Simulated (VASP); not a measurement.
**Potential calculation, with input and output: InGaAsP (part 1 of 2)**

The run: potential calculation of InGaAsP (interface cell, 16 atoms in the cell). Method and program: Kohn-Sham DFT of a periodic cell, LDA, VASP PAW LDA potentials, recommended, no spin polarisation (VASP 6.6.1).

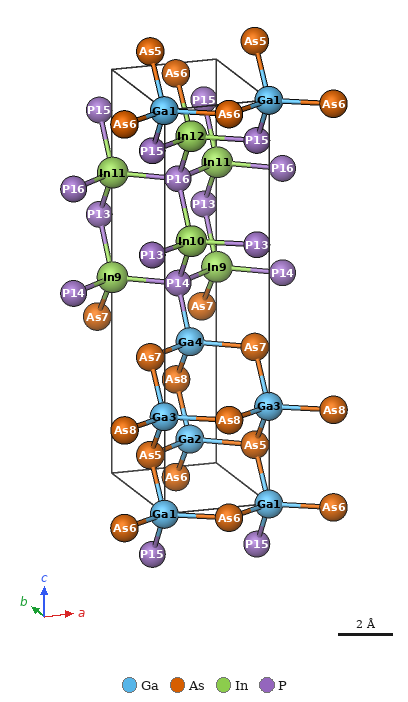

Figure 1. The structure as given in the input (ball-and-stick view of the cell of the calculation, seen slightly off an axis; bonded neighbours outside the cell are drawn too; atoms are numbered from 1 in the order of the input). An atom can appear more than once, as a periodic image.

**INCAR**
```
ALGO = Fast
EDIFF = 1E-6
ENCUT = 220
GGA = CA
ISIF = 2
ISMEAR = 0
KPAR = 2
LASPH = T
LCHARG = T
LREAL = F
LVHAR = T
LWAVE = F
NELM = 60
PREC = Accurate
SIGMA = 0.05
```

**KPOINTS**
```
k-points
0
Gamma
  3 2 1
```

**POSCAR**
```
InGaAsP                                 
1.0
    4.1203589013      0.0000000000      0.0000000000
    0.0000000000      5.8270674400      0.0000000000
    0.0000000000      0.0000000000     15.5849188485
  Ga              As              In              P             
     4     4     4     4
Direct
     0.0000000000000000    0.0078869515887647    0.9979941786550932
     0.5000000000000000    0.5115593536835342    0.1207207488887363
     0.0000000000000000    0.0114543826255828    0.2394336398587981
     0.5000000000000000    0.5079333202482603    0.3623908675818771
     0.0000000000000000    0.2727363295797026    0.1179642423204510
     0.5000000000000000    0.7743306305100883    0.0002325990878737
     0.0000000000000000    0.2739545909838930    0.3601438364564513
     0.5000000000000000    0.7725850769439578    0.2422652452987822
     0.0000000000000000    0.9852147825096845    0.4868863246957694
     0.5000000000000000    0.4806750208230687    0.6142124555282490
     0.0000000000000000    0.9804703316181457    0.7465006833072396
     0.5000000000000000    0.4849976392877061    0.8738322895570527
     0.0000000000000000    0.2340244025447885    0.6174842604629556
     0.5000000000000000    0.7340420967640683    0.4847513948112873
     0.0000000000000000    0.2342225714780913    0.8757909736838551
     0.5000000000000000    0.7339125188106628    0.7433103792055314
```

Run as:
```bash
cat potpaw_LDA.64/Ga_d/POTCAR potpaw_LDA.64/As/POTCAR potpaw_LDA.64/In_d/POTCAR potpaw_LDA.64/P/POTCAR > POTCAR
mpirun -np 8 vasp_std > vasp.out
```

**OSZICAR**
```
N       E                     dE             d eps       ncg     rms          rms(c)
DAV:   1     0.992796417014E+03    0.99280E+03   -0.40264E+04   728   0.117E+03
DAV:   2     0.624119837766E+02   -0.93038E+03   -0.89340E+03   784   0.346E+02
DAV:   3    -0.699422252514E+02   -0.13235E+03   -0.12742E+03   816   0.136E+02
DAV:   4    -0.779688667546E+02   -0.80266E+01   -0.78983E+01   896   0.326E+01
DAV:   5    -0.782847743740E+02   -0.31591E+00   -0.31459E+00  1008   0.650E+00    0.157E+01
RMM:   6    -0.755992650919E+02    0.26855E+01   -0.50386E+00   912   0.798E+00    0.867E+00
RMM:   7    -0.753219572304E+02    0.27731E+00   -0.42432E+00   921   0.446E+00    0.252E+00
RMM:   8    -0.752298479352E+02    0.92109E-01   -0.46423E-01   903   0.326E+00    0.714E-01
RMM:   9    -0.752320469833E+02   -0.21990E-02   -0.92452E-02   996   0.122E+00    0.733E-01
RMM:  10    -0.752343215003E+02   -0.22745E-02   -0.25127E-02  1153   0.524E-01    0.104E+00
RMM:  11    -0.752348832707E+02   -0.56177E-03   -0.61720E-03  1037   0.285E-01    0.115E+00
RMM:  12    -0.752352222067E+02   -0.33894E-03   -0.28303E-03  1101   0.160E-01    0.116E+00
RMM:  13    -0.752352824328E+02   -0.60226E-04   -0.10188E-03  1206   0.877E-02    0.116E+00
RMM:  14    -0.752353272311E+02   -0.44798E-04   -0.48595E-04  1075   0.491E-02    0.114E+00
RMM:  15    -0.752353265823E+02    0.64879E-06   -0.21887E-04  1105   0.293E-02    0.109E+00
RMM:  16    -0.752353279748E+02   -0.13925E-05   -0.12184E-04   846   0.188E-02    0.106E+00
RMM:  17    -0.752352852947E+02    0.42680E-04   -0.64363E-05   947   0.189E-02    0.869E-01
RMM:  18    -0.752352536824E+02    0.31612E-04   -0.51924E-05   817   0.143E-02    0.794E-01
RMM:  19    -0.752352097219E+02    0.43960E-04   -0.37053E-05   966   0.175E-02    0.615E-01
RMM:  20    -0.752351486725E+02    0.61049E-04   -0.10249E-04  1242   0.361E-02    0.203E-01
RMM:  21    -0.752351416353E+02    0.70373E-05   -0.28639E-05   933   0.154E-02    0.783E-02
RMM:  22    -0.752351413143E+02    0.32103E-06   -0.11902E-05   799   0.131E-02    0.360E-02
RMM:  23    -0.752351413971E+02   -0.82855E-07   -0.60584E-06   667   0.731E-03
   1 F= -.75235141E+02 E0= -.75234784E+02  d E =-.714553E-03
```

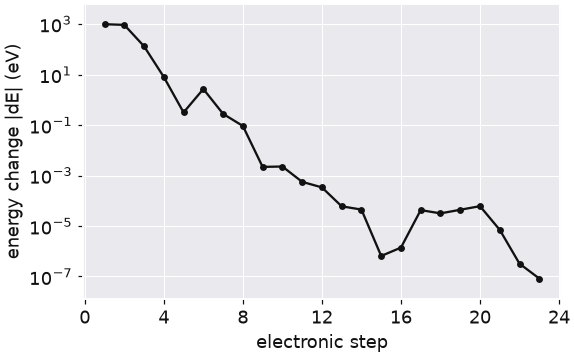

Figure 2. Convergence of the self-consistent field: energy change |dE| against the electronic step. It takes 23 electronic steps. The density is held fixed in the first few steps, and dE rises again when its update begins.

**Parts of OUTCAR**
```
EDIFF = 1E-6
   ENCUT = 220
   GGA = CA
   ISIF = 2
   ISMEAR = 0
   LASPH = T
   LREAL = F
   NELM = 60
   PREC = Accurate

 ion  position               nearest neighbor table
   1  0.000  0.008  0.998-  15 2.32   5 2.42   6 2.47   6 2.47
   2  0.500  0.512  0.121-   6 2.42   8 2.43   5 2.49   5 2.49
   3  0.000  0.011  0.239-   7 2.42   5 2.43   8 2.49   8 2.49
   4  0.500  0.508  0.362-  14 2.32   8 2.43   7 2.47   7 2.47
   5  0.000  0.273  0.118-   1 2.42   3 2.43   2 2.49   2 2.49
   6  0.500  0.774  0.000-   2 2.42   1 2.47   1 2.47  12 2.59
   7  0.000  0.274  0.360-   3 2.42   4 2.47   4 2.47   9 2.59
   8  0.500  0.773  0.242-   4 2.43   2 2.43   3 2.49   3 2.49
   9  0.000  0.985  0.487-  13 2.50  14 2.53  14 2.53   7 2.59
  10  0.500  0.481  0.614-  16 2.50  14 2.50  13 2.51  13 2.51
  11  0.000  0.980  0.747-  13 2.50  15 2.50  16 2.51  16 2.51
  12  0.500  0.485  0.874-  16 2.50  15 2.53  15 2.53   6 2.59
  13  0.000  0.234  0.617-  11 2.50   9 2.50  10 2.51  10 2.51
  14  0.500  0.734  0.485-   4 2.32  10 2.50   9 2.53   9 2.53
  15  0.000  0.234  0.876-   1 2.32  11 2.50  12 2.53  12 2.53
  16  0.500  0.734  0.743-  10 2.50  12 2.50  11 2.51  11 2.51

  LATTYP: Found a simple orthorhombic cell.
 ALAT       =     4.1203589013
 B/A-ratio  =     1.4142135624
 C/A-ratio  =     3.7824177995

  Lattice vectors:

 A1 = (   4.1203589013,   0.0000000000,   0.0000000000)
 A2 = (   0.0000000000,   5.8270674400,   0.0000000000)
 A3 = (   0.0000000000,   0.0000000000,  15.5849188485)

Analysis of symmetry for initial positions (statically):
=====================================================================
 Subroutine PRICEL returns:
 Original cell was already a primitive cell.

 Routine SETGRP: Setting up the symmetry group for a
 simple orthorhombic supercell.

 Subroutine GETGRP returns: Found  2 space group operations
 (whereof  2 operations were pure point group operations)
 out of a pool of  8 trial point group operations.

The static configuration has the point symmetry C_1h.

Analysis of symmetry for dynamics (positions and initial velocities):
=====================================================================
 Subroutine PRICEL returns:
 Original cell was already a primitive cell.

 Routine SETGRP: Setting up the symmetry group for a
 simple orthorhombic supercell.

 Subroutine GETGRP returns: Found  2 space group operations
 (whereof  2 operations were pure point group operations)
 out of a pool of  8 trial point group operations.

The dynamic configuration has the point symmetry C_1h.

 Subroutine INISYM returns: Found  2 space group operations
 (whereof  2 operations are pure point group operations),
 and found     1 'primitive' translations

----------------------------------------------------------------------------------------

                                     Primitive cell

  volume of cell :     374.1878

  direct lattice vectors                    reciprocal lattice vectors
     4.120358901  0.000000000  0.000000000     0.242697305  0.000000000  0.000000000
     0.000000000  5.827067440  0.000000000     0.000000000  0.171612910  0.000000000
     0.000000000  0.000000000 15.584918848     0.000000000  0.000000000  0.064164595

  length of vectors
     4.120358901  5.827067440 15.584918848     0.242697305  0.171612910  0.064164595

  position of ions in fractional coordinates (direct lattice)
     0.000000000  0.007886952  0.997994179
     0.500000000  0.511559354  0.120720749
     0.000000000  0.011454383  0.239433640
     0.500000000  0.507933320  0.362390868
     0.000000000  0.272736330  0.117964242
     0.500000000  0.774330631  0.000232599
     0.000000000  0.273954591  0.360143836
     0.500000000  0.772585077  0.242265245
     0.000000000  0.985214783  0.486886325
     0.500000000  0.480675021  0.614212456
     0.000000000  0.980470332  0.746500683
     0.500000000  0.484997639  0.873832290
     0.000000000  0.234024403  0.617484260
     0.500000000  0.734042097  0.484751395
     0.000000000  0.234222571  0.875790974
     0.500000000  0.733912519  0.743310379

  ion indices of the primitive-cell ions
   primitive index   ion index
                 1           1
                 2           2
                 3           3
                 4           4
                 5           5
                 6           6
                 7           7
                 8           8
                 9           9
                10          10
                11          11
                12          12
                13          13
                14          14
                15          15
                16          16

----------------------------------------------------------------------------------------

 KPOINTS: k-points

Automatic generation of k-mesh.
 Grid dimensions read from file:
 generate k-points for:    3    2    1

 Generating k-lattice:

  Cartesian coordinates                     Fractional coordinates (reciprocal lattice)
     0.080899102  0.000000000  0.000000000     0.333333333  0.000000000  0.000000000
     0.000000000  0.085806455  0.000000000     0.000000000  0.500000000  0.000000000
     0.000000000  0.000000000  0.064164595     0.000000000  0.000000000  1.000000000

  Length of vectors
     0.080899102  0.085806455  0.064164595

  Shift w.r.t. Gamma in fractional coordinates (k-lattice)
     0.000000000  0.000000000  0.000000000

 Subroutine IBZKPT returns following result:
 ===========================================

 Found      4 irreducible k-points:

 Following reciprocal coordinates:
            Coordinates               Weight
  0.000000  0.000000  0.000000      1.000000
  0.333333  0.000000  0.000000      2.000000
  0.000000  0.500000  0.000000      1.000000
  0.333333  0.500000  0.000000      2.000000
   k-points           NKPTS =      4   k-points in BZ     NKDIM =      4   number of bands    NBANDS=     88
   number of dos      NEDOS =    301   number of ions     NIONS =     16
   total plane-waves  NPLWV =  44800
   dimension x,y,z NGX =    20 NGY =   28 NGZ =   80
   dimension x,y,z NGXF=    40 NGYF=   56 NGZF=  160
   ions per type =               4   4   4   4
   NGX,Y,Z   is equivalent  to a cutoff of   8.07,  7.99,  8.53 a.u.
   NGXF,Y,Z  is equivalent  to a cutoff of  16.14, 15.98, 17.07 a.u.
 SYSTEM =  unknown system
   PREC   = accura    normal or accurate (medium, high low for compatibility)
   ISTART =      0    job   : 0-new  1-cont  2-samecut
   ICHARG =      2    charge: 1-file 2-atom 10-const
   ISPIN  =      1    spin polarized calculation?
   LNONCOLLINEAR =      F non collinear calculations
   LSORBIT =      F    spin-orbit coupling
   LASPH  =      T    aspherical Exc in radial PAW
   ENCUT  =  220.0 eV  16.17 Ry    4.02 a.u.   4.98  7.05 18.85*2*pi/ulx,y,z
   NELM   =     60;   NELMIN=  2; NELMDL= -5     # of ELM steps
   EDIFF  = 0.1E-05   stopping-criterion for ELM
   LREAL  =      F    real-space projection
   EDIFFG = 0.1E-04   stopping-criterion for IOM
   NSW    =      0    number of steps for IOM
   IBRION =     -1    ionic relax: 0-MD 1-quasi-New 2-CG
   NFREE  =      0    steps in history (QN), initial steepest desc. (CG)
   ISIF   =      2    stress and relaxation
   ISYM   =      2    0-nonsym 1-usesym 2-fastsym
   POTIM  = 0.5000    time-step for ionic-motion
   TEBEG  =    0.0;   TEEND  =   0.0 temperature during run
   PSTRESS=    0.0 pullay stress
   NELECT =     144.0000    total number of electrons
   NUPDOWN=      -1.0000    fix difference up-down
   EMIN   =  10.00;   EMAX   =-10.00  energy-range for DOS
   EFERMI =   0.00;   METHOD = LEGACY
   ISMEAR =     0;   SIGMA  =   0.05  broadening in eV -4-tet -1-fermi 0-gaus
   EFERMI_NEDOS =   21; number of points for ismear=-14 and -15
   IALGO  =     68    algorithm
   IMIX   =      4    mixing-type and parameters
     AMIX     =   0.40;   BMIX     =  1.00
     AMIX_MAG =   1.60;   BMIX_MAG =  1.00
  volume/ion in A,a.u.               =      23.39       157.82
  Fermi-wavevector in a.u.,A,eV,Ry     =   1.190783  2.250253 19.292558  1.417963
  Thomas-Fermi vector in A             =   2.326859
   LORBIT       =      0    0 simple, 1 ext, 2 COOP (PROOUT), +10 PAW based schemes
   GGA     = CA    functional components
   LHFCALC =     F    Hartree Fock is set to
   AEXX    =    0.0000 exact exchange contribution
   IVDW    =     0    specifies the selected vdW correction
   LEPSILON=     F    determine dielectric tensor
   LRPA    =     F    only Hartree local field effects (RPA)
 non-spin polarized calculation
 RMM-DIIS sequential band-by-band and
 Gauss-broadening in eV      SIGMA  =   0.05
  energy-cutoff  :      220.00
  volume of cell :      374.19
 maximum number of plane-waves:      2790
 NGX is ok and might be reduce to    20
   NGX =  9   NGY = 15   NGZ = 37

 number of electron     144.0000161 magnetization

 Free energy of the ion-electron system (eV)
  ---------------------------------------------------
  ext. energy  EPLUGINS =         0.00000000
  ---------------------------------------------------
  free energy    TOTEN  =       -75.23514140 eV

  energy without entropy =      -75.23442684  energy(sigma->0) =      -75.23478412

 E-fermi :   5.0265     XC(G=0):  -9.8412     alpha+bet :-10.6668

 val. band max:        4.9462501668   @ k =   0.0000   0.0000   0.0000
 cond. band min:       5.1067850377   @ k =   0.0000   0.0000   0.0000
 fundamental gap:      0.1605348709
 Fermi energy:         5.0265176022

 k-point     1 :       0.0000    0.0000    0.0000
  band No.  band energies     occupation
      1     -10.5017      2.00000
      2     -10.4861      2.00000
      3     -10.4718      2.00000
      4     -10.4588      2.00000
      5     -10.4406      2.00000
      6     -10.4174      2.00000
      7     -10.4165      2.00000
      8     -10.4057      2.00000
      9     -10.4033      2.00000
     10     -10.3981      2.00000
     11     -10.3960      2.00000
     12     -10.3810      2.00000
     13     -10.3791      2.00000
     14     -10.3597      2.00000
     15     -10.3549      2.00000
     16     -10.3502      2.00000
     17     -10.3483      2.00000
     18     -10.3444      2.00000
     19     -10.3406      2.00000
     20     -10.3356      2.00000
     21      -9.9046      2.00000
     22      -9.8476      2.00000
     23      -9.7835      2.00000
     24      -9.7394      2.00000
     25      -9.7258      2.00000
     26      -9.7051      2.00000
     27      -9.7001      2.00000
     28      -9.6778      2.00000
     29      -9.6707      2.00000
     30      -9.6418      2.00000
     31      -9.6373      2.00000
     32      -9.6078      2.00000
     33      -9.6011      2.00000
     34      -9.5723      2.00000
     35      -9.5610      2.00000
     36      -9.5521      2.00000
     37      -9.5507      2.00000
     38      -9.5473      2.00000
     39      -9.5459      2.00000
     40      -9.5212      2.00000
     41      -7.7575      2.00000
     42      -7.1613      2.00000
     43      -6.9354      2.00000
     44      -5.8669      2.00000
     45      -5.7772      2.00000
     46      -5.4285      2.00000
     47      -4.9876      2.00000
     48      -4.7055      2.00000
     49      -2.1398      2.00000
     50      -1.7304      2.00000
     51      -1.4016      2.00000
     52      -0.6822      2.00000
```

Time and hardware: the VASP run behind this (16 atoms in its input) needed 11 s (wall time) on 8 MPI ranks of Intel Xeon Platinum 8559C (Emerald Rapids). The host was shared, so the time is rough.
